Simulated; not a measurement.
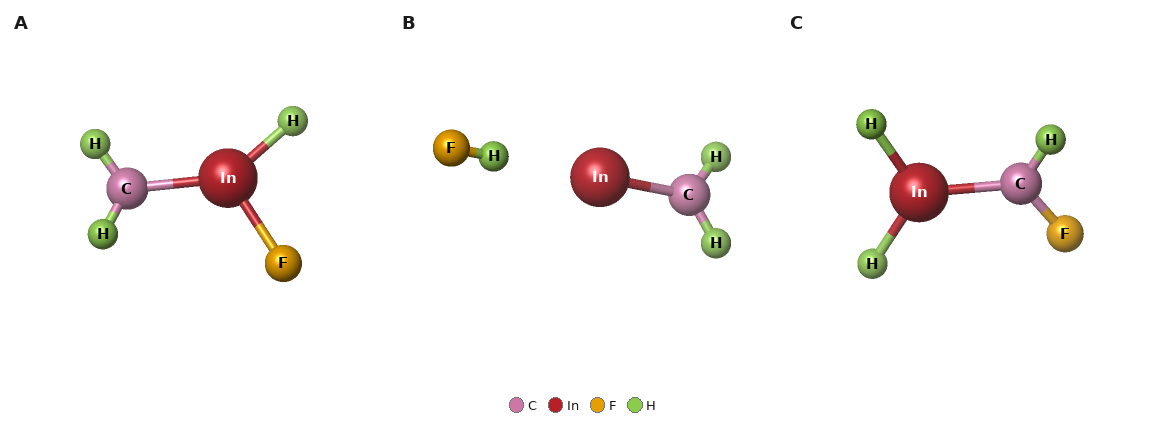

3 stationary structures of one formula. The species has charge −1 and is a spin singlet. Geometries: PBE0-D4/def2-TZVPD. Electronic energies: r2SCAN-D4/def2-TZVPPD, without zero-point energy. No frequency run is at hand to confirm each as a minimum.

Which structure is the most stable?

A is lowest; B lies 14.7 kcal/mol above it, C lies 47.2 kcal/mol above it (Cs).

Time and hardware: 3 timed runs behind this (r2SCAN-D4/def2-TZVPPD; inputs of 6 atoms) took 3.5 to 4.1 s of wall time each, on 2 threads of Arm Neoverse V2. The hosts were shared, and the program was a development build.
